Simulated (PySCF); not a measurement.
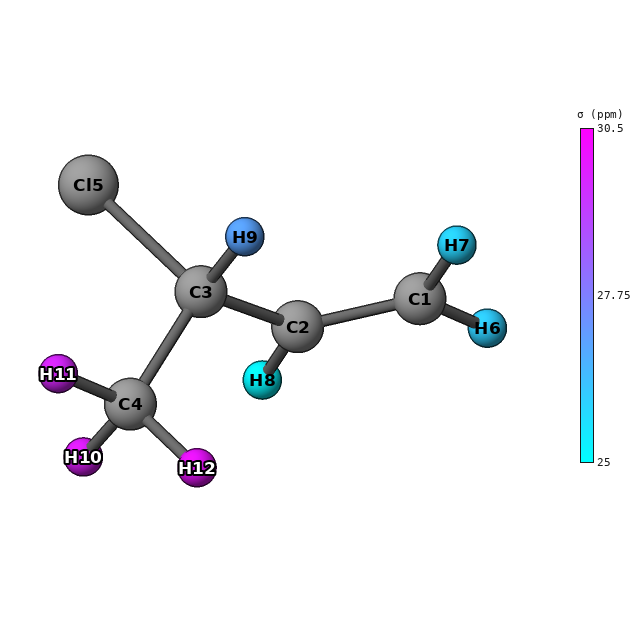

Atoms are coloured by their isotropic NMR shieldings (H only, the others grey). The geometry was computed by an optimisation with PBE0-D3(BJ)/def2-SVP. No frequency run is at hand to confirm it as a minimum. Properties computed with GIAO mPW1PW91/pcSseg-2 NMR shielding, non-relativistic, gas phase (PySCF 2.14.0).

Q: Which H atom is the most shielded (lowest chemical shift)?

A: H12 (30.06 ppm).

Q: Which H atom is the least shielded (highest chemical shift)?

A: H8 (25.17 ppm).

Q: How wide is the range of H shifts?

A: 4.89 ppm.

Give the isotropic NMR shieldings of the H atoms atom by atom.

```
atom  σ (ppm)
  H6    26.03
  H7    25.91
  H8    25.17
  H9    26.96
 H10    29.85
 H11    29.64
 H12    30.06
```

Run time: the mPW1PW91/pcSseg-2 NMR shielding run behind this (12 atoms in its input) took 32 s (wall time) on one thread (processor not recorded).
